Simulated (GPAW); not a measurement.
# Surface energy and work function of K(100) from slabs of 4 to 14 layers (LDA)

How do energy and work function of K(100) films settle with thickness, and what surface energy follows?

How it was computed: GPAW 26.7.0, plane waves at 450 eV with PAW setups; symmetric 1×1 slabs cut at the tabulated lattice constant (two decimals; low-temperature values for the alkali metals), atoms at bulk places, 7.5 Å of vacuum on each side, one in-plane mesh for all thicknesses, Fermi-Dirac smearing of 0.1 eV. Energies are extrapolated to zero smearing and count from the program's reference atoms. Functional LDA. The cell's area is 27.353 Å².

The runs, one held back:

| layers | energy (eV) | work function (eV) |
| --- | --- | --- |
| 4 | −4.8704 | 2.40 |
| 5 | −6.2175 | 2.35 |
| 6 | −7.5636 | 2.38 |
| 7 | −8.8980 | 2.37 |
| 8 | −10.2440 | 2.37 |
| 9 | −11.5859 | 2.37 |
| 10 | −12.9249 | 2.37 |
| 11 | −14.2701 | 2.37 |
| 12 | −15.6091 | 2.37 |
| 14 | ? | ? |

To predict: What surface energy do these runs give, and what energy and work function should the 14-layer slab have?

**Working.** A slab of n layers has E(n) = nε + 2Aγ once its middle is bulk-like. A line through n = 6 to 12 has the slope ε = −1.3415 eV a layer and the intercept 2Aγ = 0.4883 eV (r.m.s. residual 2.2 meV). So γ = 0.4883 / (2 × 27.353 Å²) = 0.0089 eV/Å² = 0.14 J/m², with a standard error of under 0.01 J/m² from the scatter about the line. For 14 layers: 0.4883 + 14 × (−1.3415) = −18.293 eV; the run gives −18.294 eV, 1.2 meV under the line. The work function has no such law: from 6 to 12 layers it moves between 2.37 and 2.38 eV (mean 2.37), and the 14-layer slab gives 2.37 eV. The thinnest slab, 4 layers, lies +0.03 eV from that mean.

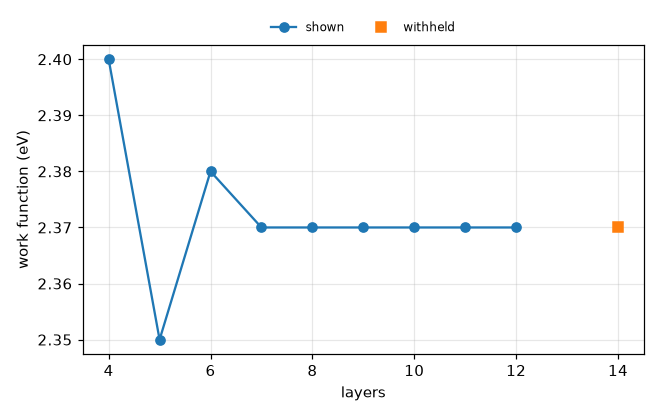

Work function against thickness.

Caveats: The surfaces are unrelaxed, so γ is an upper bound for this functional and lattice constant. The tabulated lattice constant isn't the functional's own, which strains the slab a little.

Wall times in the study that this comes from, which may hold more runs than are used here (GPAW, whole script, LDA, K, k-mesh 10×10, cutoff 450 eV), all on 1 thread of Arm Neoverse V2, shared host:

| atoms | wall time |
| --- | --- |
| 4 | 2.4 min |
| 5 | 3.3 min |
| 6 | 6.6 min |
| 7 | 6.8 min |
| 8 | 15 min |
| 9 | 13 min |
| 10 | 36 min |
| 11 | 23 min |
| 12 | 45 min |
| 14 | 1.9 h |
